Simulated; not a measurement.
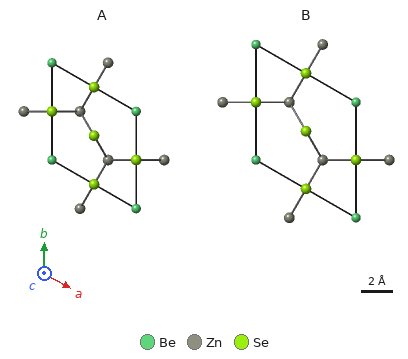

Two geometries of a crystal of BeZn2Se3 (a generated structure, set up in P6/mmm), drawn at one scale. One is the start of a relaxation, the other its converged end. A ball-and-stick model of the cell of the calculation, seen along the c axis.

Level of theory: DFT PBE, scalar-relativistic, plane waves, PAW. Set-up: plane-wave cutoff 420 eV; k-point mesh 6 × 6 × 10; occupations gaussian; smearing width 0.1 eV; no spin polarisation; cell and atoms relaxed; force threshold 0.01 eV/Å; at most 80 steps.

Q: Which of the two is the end point?

A: Structure B is the relaxed one. The atoms keep their places relative to the cell (all moves are under 0.005 Å). The drawn cell changes as follows: a = b 6.465 → 7.685 Å (+18.9 %), c 3.758 → 2.897 Å (−22.9 %); the volume changes by +8.9 %. Some distances before and after: Se–Se 3.758 → 2.897 Å, Se–Se 3.232 → 3.843 Å. Bond angles that change, for instance: Zn–Se–Zn 90.4° → 66.3°, Zn–Se–Zn 89.6° → 113.7°, Se–Zn–Se 90.4° → 66.3°. The space group stays P6/mmm (No. 191). Over 12 accepted moves (15 points after the start) the energy falls by 0.551 eV per cell of the calculation. All forces vanish by symmetry, so only the cell relaxes. Pressure: 0.10 GPa at the start and −0.03 GPa at the end. The line search rejected the trial step at point 8 of the run, counted from 0. The SCF was repeated twice at an unchanged geometry on a basis and grid sized afresh for the cell, which shifted the energy by 53.2 meV per cell of the calculation at most. Cost: 5.4 min on 1 thread of Intel(R) Xeon(R) Processor @ 2.70GHz, with other jobs on the host, peak memory 0.58 GiB.
